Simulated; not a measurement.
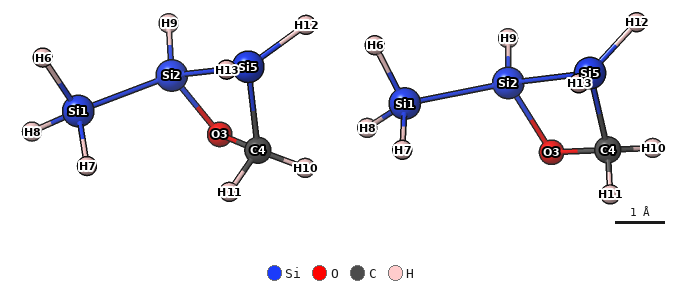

Two geometries of CH8OSi3, drawn at one scale. One is the start of a relaxation, the other its converged end. The picture is a ball-and-stick view, seen from a free direction.

All numbers below come from RHF/STO-3G. Settings: no spin polarisation; force threshold 0.02 eV/Å; at most 40 steps.

Which geometry has the lower energy?

Answer. The right one is the relaxed one. The run prepares the start of a later molecular dynamics calculation, from a guessed geometry. The largest move after the best rigid fit is that of H11, 0.84 Å. By element the largest moves are H 0.84 Å, O 0.50 Å, Si 0.32 Å, C 0.22 Å. Some distances before and after: Si1–H6 1.547 → 1.424 Å, Si5–H13 1.532 → 1.425 Å, Si1–H7 1.506 → 1.423 Å, Si2–O3 1.653 → 1.733 Å. Bond angles that change, for instance: Si1–Si2–Si5 113.4° → 123.4°, Si1–Si2–H9 116.8° → 109.2°, H12–Si5–H13 115.0° → 109.0°. Among other motions, torsion angles change about O3–C4 by about 30°, Si2–O3 by about 25°, C4–Si5 by about 25°. The energy falls by 114.3 kJ/mol in 13 geometry steps. The largest force component goes from 4.5 to 0.011 eV/Å. The run took about 16 core-seconds on a shared host.

Limits of the set-up: STO-3G is a minimal basis, so the numbers are rough.
